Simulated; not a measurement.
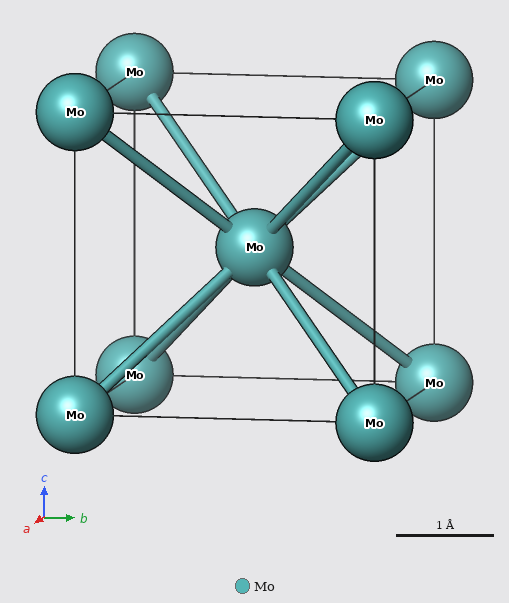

The structure as given in the input (ball-and-stick view of the cell of the calculation, seen slightly off an axis).

# Single-point calculation of Mo

The run: single-point calculation of Mo (2 atoms in the cell). Method and program: DFT, PBE, all-electron LAPW.

The input:
```yaml
crystal:
  lattice:
    - [3.1607300689, 0.0, 0.0]
    - [0.0, 3.1607300689, 0.0]
    - [0.0, 0.0, 3.1607300689]
  atoms:
    - { symbol: mo, position: [0.0, 0.0, 0.0] }
    - { symbol: Mo, position: [0.5, 0.5, 0.5] }
kpoints:
  mp_grid: { grid: [12, 12, 12] }
scf:
  occupations: { method: fermi_dirac, width: 0.08 }
  max_iter: 75
hamiltonian:
  xc: pbe
  pseudopotentials: { kind: all_electron, lapw: { basis_error: 0.001 } }
output:
  forces: true
  stress: true
  eigenvalues: true
```

Launched with:
```bash
dft run input.yaml --threads 1 --pin off --max-ram 3584MiB --backend cpu --events-out ev --progress --plain --runs-dir out
```

The program's output:
```
Error: YAML parse error: error: line 7 column 17: `mo` is not an element symbol (H … Og, case-exact)
 --> <input>:7:17
  |
5 |     - [0.0, 0.0, 3.1607300689]
6 |   atoms:
7 |     - { symbol: mo, position: [0.0, 0.0, 0.0] }
  |                 ^ `mo` is not an element symbol (H … Og, case-exact)
8 |     - { symbol: Mo, position: [0.5, 0.5, 0.5] }
9 | kpoints:
  |
```

Outcome:

```csv
quantity,value
outcome,refused by the program
space group (tolerance 0.01 Å),Im-3m (229)
hardware,"1 thread of Intel Xeon @ 2.90GHz (Ice Lake), 64 GiB of memory available, shared host"
```

The input was spoiled on purpose: an unknown element (`crystal.atoms[0].symbol`). The program refused the input: “YAML parse error: error: line 7 column 17: `mo` is not an element symbol (H … Og, case-exact) --> <input>:7:17 | 5 | - [0.0, 0.0, 3.1607300689] 6 | atoms: 7 | - { symbol: mo, position: [0.0, 0.0, 0.0] } | ^ `mo` is not an element symbol (H … Og, case-exact) 8 | - { symbol: Mo, position: [0.5, 0.5, 0.5] } 9 | kpoints: |”

Timing: the run behind this (2 atoms in its input) lasted 0.03 s of wall time on one thread of Intel Xeon Platinum 8375C (Ice Lake). The machine was shared, so the time is rough. The program was a development build.
